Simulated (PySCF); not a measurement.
# C₈H₁₀: excited-state calculation

The run: excited-state calculation of C₈H₁₀. Method and program: TDA HSE06/def2-SVPD, vertical, gas phase, core orbitals frozen in the response (PySCF 2.14.0).

Some settings of this run were made unusual or wrong on purpose. The geometry comes from this level: GFN2-xTB.

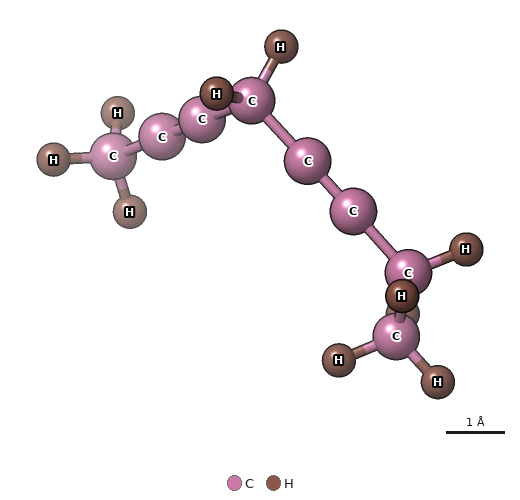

The structure (ball-and-stick view, seen at a tilt). Bond lengths as drawn: C–C 1.20 to 1.53 Å and C–H 1.09 to 1.10 Å.

## Outcome

- outcome: converged
- total energy: −310.119445 hartree
- HOMO: −6.67 eV
- LUMO: 0.29 eV
- dipole moment: 0.45 D
- mean polarisability: 95.08 a.u.
- lowest singlet excitation: 6.45 eV
- hardware: 1 CPU thread, shared host
- wall time: 44 s
- peak memory: 1.1 GiB

## What went wrong

Some settings of this run were drawn to be unusual or wrong; see grid = 0. It converged; results that depend on the unusual settings are not reference values.

## Input file
```
{"job": {"kind": "uv", "xc": "HSE06", "basis": "def2-SVPD", "nstates": 25, "ntriplets": 5, "tda": true, "grid": 0, "scf": {"max_cycle": 54}}, "charge": 0, "multiplicity": 1}
C     -3.459939    -1.408892    -0.711297
C     -2.641349    -0.394345    -0.081637
C     -1.978521     0.451391     0.447850
C     -1.141539     1.458987     1.081851
C      0.264952     1.172452     0.844561
C      1.418043     0.921720     0.637931
C      2.810217     0.605096     0.379825
C      2.939309    -0.669295    -0.455209
H     -4.119140    -0.953904    -1.450786
H     -4.067312    -1.917577     0.037710
H     -2.824945    -2.142359    -1.208414
H     -1.335512     1.468435     2.160883
H     -1.385941     2.447337     0.675518
H      3.328577     0.477608     1.335484
H      3.274090     1.444221    -0.148258
H      2.434798    -0.549219    -1.411709
H      3.988073    -0.894530    -0.638216
H      2.487379    -1.510810     0.065598
```

The first line tells a small driver script what to run in PySCF; the rest is the geometry in Å.

Command:
```bash
OMP_NUM_THREADS=1 python <driver script> task.json out
```

## What the program printed
```
final grid: 14888 points
cycle   1  E = -310.0550356448  dE =  9.195e-01  |g| = 4.732e-01  |ddm| = 9.305e+00
cycle   2  E = -310.0566130360  dE = -1.577e-03  |g| = 4.661e-01  |ddm| = 3.709e+00
cycle   3  E = -310.1164210234  dE = -5.981e-02  |g| = 1.083e-01  |ddm| = 2.248e+00
cycle   4  E = -310.1178493088  dE = -1.428e-03  |g| = 7.883e-02  |ddm| = 2.755e-01
cycle   5  E = -310.1194194773  dE = -1.570e-03  |g| = 9.912e-03  |ddm| = 1.285e-01
cycle   6  E = -310.1194389782  dE = -1.950e-05  |g| = 4.676e-03  |ddm| = 4.033e-02
cycle   7  E = -310.1194437803  dE = -4.802e-06  |g| = 1.759e-03  |ddm| = 1.088e-02
cycle   8  E = -310.1194445461  dE = -7.658e-07  |g| = 2.543e-04  |ddm| = 3.366e-03
cycle   9  E = -310.1194445626  dE = -1.651e-08  |g| = 4.165e-05  |ddm| = 8.837e-04
cycle  10  E = -310.1194445630  dE = -4.028e-10  |g| = 1.617e-05  |ddm| = 1.732e-04
converged SCF energy = -310.1194445630

Static polarisability (au): isotropic 95.082, principal 67.572 93.254 124.420

Singlet excitations
state   eV       nm        f      main configurations
  1   6.4503    192.2   0.00025   H->L+1 0.60, H->L+2 0.12
  2   6.5617    189.0   0.00756   H->L 0.84
  3   6.5927    188.1   0.01073   H-1->L 0.94
  4   6.6799    185.6   0.01978   H-1->L+3 0.28, H-1->L+1 0.26
  5   6.6811    185.6   0.02746   H-1->L+1 0.35, H-1->L+3 0.20
  6   6.8283    181.6   0.00027   H-1->L+3 0.33, H->L+2 0.14, H-2->L 0.09
  7   6.9098    179.4   0.00140   H->L+3 0.29, H-1->L+2 0.26
  8   6.9304    178.9   0.00020   H-2->L 0.39, H-2->L+1 0.28, H->L+2 0.15
  9   6.9866    177.5   0.00003   H-1->L+5 0.53, H-3->L+3 0.32
 10   7.0223    176.6   0.01491   H-3->L 0.27, H-1->L+2 0.23, H-3->L+1 0.21
 11   7.2228    171.7   0.00001   H-2->L 0.45, H->L+2 0.30, H->L+1 0.17
 12   7.2860    170.2   0.00277   H-3->L 0.59, H-1->L+2 0.17, H-1->L+1 0.16
 13   7.3885    167.8   0.00022   H->L+4 0.61, H->L+2 0.14, H-2->L+1 0.10
 14   7.4149    167.2   0.03945   H-1->L+4 0.48, H-1->L+2 0.21, H-3->L+1 0.09
 15   7.5177    164.9   0.00000   H-2->L+2 0.54, H-2->L+1 0.24, H->L+4 0.09
 16   7.5883    163.4   0.03867   H-3->L+1 0.46, H-3->L+2 0.21, H-1->L+4 0.09
 17   7.7287    160.4   0.05197   H-3->L+2 0.52, H->L+3 0.17, H-2->L+5 0.09
 18   7.7737    159.5   0.00123   H-2->L+3 0.52, H->L+5 0.47
 19   7.8001    159.0   0.00034   H-2->L+4 0.36, H->L+7 0.21, H-2->L+2 0.21
 20   7.8377    158.2   0.00045   H-3->L+3 0.56, H-1->L+5 0.33
 21   7.9246    156.5   0.00455   H->L+6 0.82
 22   7.9271    156.4   0.01432   H-2->L+5 0.32, H-1->L+6 0.25, H->L+3 0.09
 23   7.9729    155.5   0.00517   H-1->L+6 0.63, H-2->L+5 0.12
 24   8.0395    154.2   0.00051   H-3->L+5 0.75, H-1->L+3 0.12
 25   8.1187    152.7   0.13013   H-3->L+4 0.39, H-1->L+4 0.16, H-1->L+7 0.14

Triplet excitations (Tamm-Dancoff, eV): 5.4036 5.4590 5.8723 5.9172 5.9720
```

Hardware used: one thread of Arm Neoverse V2. The machine was shared with other jobs.
